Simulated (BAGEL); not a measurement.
**CH3BCl (SMILES C[B]Cl) at ROHF/aug-cc-pVDZ (density fitting with qzvpp-jkfit)**

What is the vertical doublet–quartet gap of CH3BCl at ROHF/aug-cc-pVDZ (density fitting with qzvpp-jkfit)? 

Program for the calculation: BAGEL 1.2.2.

8 further runs of the same task are left out: 5 that didn't finish, 3 set aside as unsound or not needed.

**1. The structure to begin with**

The species is CH3BCl (6 atoms), meant as a doublet with charge 0. SMILES: `C[B]Cl`. The shape is that of a PBE0-D4/def2-TZVP optimisation.

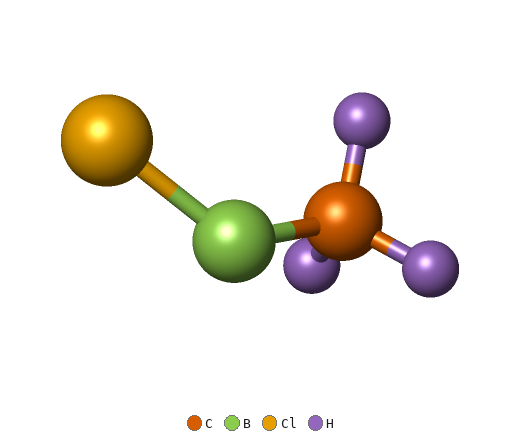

The structure, seen from a chosen angle (carbon orange, boron green, chlorine amber, hydrogen purple).

**2. A single-point energy at ROHF/aug-cc-pVDZ (density fitting with qzvpp-jkfit)**

job.json

```json
{ "bagel" : [

{
  "title" : "molecule",
  "basis" : "aug-cc-pvdz.json",
  "df_basis" : "qzvpp-jkfit",
  "angstrom" : true,
  "geometry" : [
    { "atom" : "C", "xyz" : [      -0.289900,       0.325200,      -0.312400 ] },
    { "atom" : "B", "xyz" : [       0.195300,      -1.059500,       0.167700 ] },
    { "atom" : "Cl", "xyz" : [       1.467800,      -1.355700,       1.297800 ] },
    { "atom" : "H", "xyz" : [      -1.073500,       0.641700,       0.390700 ] },
    { "atom" : "H", "xyz" : [       0.494200,       1.088800,      -0.289700 ] },
    { "atom" : "H", "xyz" : [      -0.752000,       0.295400,      -1.300400 ] }
  ]
},

{ "title" : "rohf", "nopen" : 1 },

{ "title" : "print", "file" : "orbitals.molden", "orbitals" : true }

]}
```

The basis set aug-cc-pVDZ is read from a file made from the Basis Set Exchange's data (not shown).

Launch:

```
$ BAGEL_NUM_THREADS=1 BAGEL job.json > job.out
```

What it wrote:

```text
* using 1 threads per process

  ===============================================================
  ===============================================================

  *** Geometry ***

  { "atom" : "C", "xyz" : [     -0.547832,      0.614539,     -0.590350 ] },
  { "atom" : "B", "xyz" : [      0.369064,     -2.002165,      0.316907 ] },
  { "atom" : "Cl", "xyz" : [      2.773740,     -2.561902,      2.452487 ] },
  { "atom" : "H", "xyz" : [     -2.028621,      1.212637,      0.738316 ] },
  { "atom" : "H", "xyz" : [      0.933903,      2.057534,     -0.547454 ] },
  { "atom" : "H", "xyz" : [     -1.421074,      0.558225,     -2.457400 ] },

  Number of auxiliary basis functions:      332

  Since a DF basis is specified, we compute 2- and 3-index integrals:
    o Being stored without compression. Storage requirement is 0.027 GB

  Number of basis functions:      100
  Number of electrons      :       31

    * METHOD: MOLECULE                             0.19

  *** Open-shell HF ***

  === Nuclear Repulsion ===
    76.0293517167

      * DIIS with orbital gradients will be used.

  === ROHF iteration (aug-cc-pvdz.json) ===
      0       -523.53316695          0.04057690           0.12
      1       -523.74862265          0.02020742           0.11
      2       -523.78647101          0.00813821           0.11
      3       -523.79480678          0.00163927           0.11
      4       -523.79593549          0.00041546           0.12
      5       -523.79613549          0.00014558           0.11
      6       -523.79617243          0.00004856           0.11
      7       -523.79618497          0.00002029           0.11
      8       -523.79618879          0.00001040           0.11
      9       -523.79618982          0.00000584           0.11
     10       -523.79619062          0.00000408           0.12
     11       -523.79619061          0.00000247           0.11
     12       -523.79619069          0.00000107           0.11
     13       -523.79619059          0.00000032           0.11
     14       -523.79619062          0.00000012           0.10
     15       -523.79619063          0.00000004           0.10
     16       -523.79619063          0.00000001           0.10
     17       -523.79619063          0.00000001           0.11
    * SCF iteration converged.

    * S^2 (ROHF) is 0.7500

    * Permanent dipole moment:
           (    0.283633,    -0.450412,     0.248097) a.u.

    * METHOD: ROHF                                 2.19

    * METHOD: PRINT                                0.03

  ===============================================================
```

It took 2.6 s on 1 thread of Intel Xeon Platinum 8375C at 2.90GHz (Ice Lake), shared host; peak memory 0.097 GiB.

**3. The quartet**

input.json

```json
{ "bagel": [

{
  "title": "molecule",
  "basis": "aug-cc-pvdz.json",
  "df_basis": "qzvpp-jkfit",
  "angstrom": "true",
  "geometry": [
    { "atom": "C", "xyz": [      -0.289900,       0.325200,      -0.312400 ] },
    { "atom": "B", "xyz": [       0.195300,      -1.059500,       0.167700 ] },
    { "atom": "Cl", "xyz": [       1.467800,      -1.355700,       1.297800 ] },
    { "atom": "H", "xyz": [      -1.073500,       0.641700,       0.390700 ] },
    { "atom": "H", "xyz": [       0.494200,       1.088800,      -0.289700 ] },
    { "atom": "H", "xyz": [      -0.752000,       0.295400,      -1.300400 ] }
  ]
},

{ "title": "rohf", "nopen": 3 },

{ "title": "print", "file": "orbitals.molden", "orbitals": "true" }

]}
```

The basis set aug-cc-pVDZ is read from a file made from the Basis Set Exchange's data (not shown).

Launch:

```
$ BAGEL_NUM_THREADS=1 BAGEL input.json > input.out
```

What it wrote:

```text
* using 1 threads per process

  ===============================================================
  ===============================================================

  *** Geometry ***

  { "atom" : "C", "xyz" : [     -0.547832,      0.614539,     -0.590350 ] },
  { "atom" : "B", "xyz" : [      0.369064,     -2.002165,      0.316907 ] },
  { "atom" : "Cl", "xyz" : [      2.773740,     -2.561902,      2.452487 ] },
  { "atom" : "H", "xyz" : [     -2.028621,      1.212637,      0.738316 ] },
  { "atom" : "H", "xyz" : [      0.933903,      2.057534,     -0.547454 ] },
  { "atom" : "H", "xyz" : [     -1.421074,      0.558225,     -2.457400 ] },

  Number of auxiliary basis functions:      332

  Since a DF basis is specified, we compute 2- and 3-index integrals:
    o Being stored without compression. Storage requirement is 0.027 GB

  Number of basis functions:      100
  Number of electrons      :       31

    * METHOD: MOLECULE                             0.21

  *** Open-shell HF ***

  === Nuclear Repulsion ===
    76.0293517167

      * DIIS with orbital gradients will be used.

  === ROHF iteration (aug-cc-pvdz.json) ===
      0       -523.25498084          0.04547818           0.09
      1       -523.46415949          0.02944980           0.09
      2       -523.52628232          0.01719161           0.09
      3       -523.56215287          0.00247845           0.09
      4       -523.56621441          0.00151173           0.09
      5       -523.56814245          0.00108636           0.09
      6       -523.56988875          0.00074982           0.09
      7       -523.57102473          0.00044290           0.09
      8       -523.57145277          0.00031344           0.11
      9       -523.57166009          0.00021714           0.11
[... 28 lines of this table left out ...]
     38       -523.57184190          0.00000002           0.11
     39       -523.57184190          0.00000002           0.12
     40       -523.57184190          0.00000001           0.12
     41       -523.57184190          0.00000001           0.09
    * SCF iteration converged.

    * S^2 (ROHF) is 3.7500

    * Permanent dipole moment:
           (   -0.884369,    -0.028509,    -0.824090) a.u.

    * METHOD: ROHF                                 4.83

    * METHOD: PRINT                                0.02

  ===============================================================
```

Run time: 5.4 s. Hardware: 1 thread of Intel Xeon Platinum 8375C at 2.90GHz (Ice Lake), shared host; peak memory 0.095 GiB.

**4. What came out**

At ROHF/aug-cc-pVDZ (density fitting with qzvpp-jkfit):

```
                                        quantity          value
                           doublet: total energy  -523.79619 Eh
                          doublet: dipole moment         1.49 D
                                   doublet: ⟨S²⟩          0.750
                           quartet: total energy  -523.57184 Eh
                          quartet: dipole moment         3.07 D
                                   quartet: ⟨S²⟩          3.750
vertical energy of the quartet above the doublet       6.105 eV
```

**Reading.** At this shape the quartet lies 6.10 eV (141 kcal/mol) above the doublet.
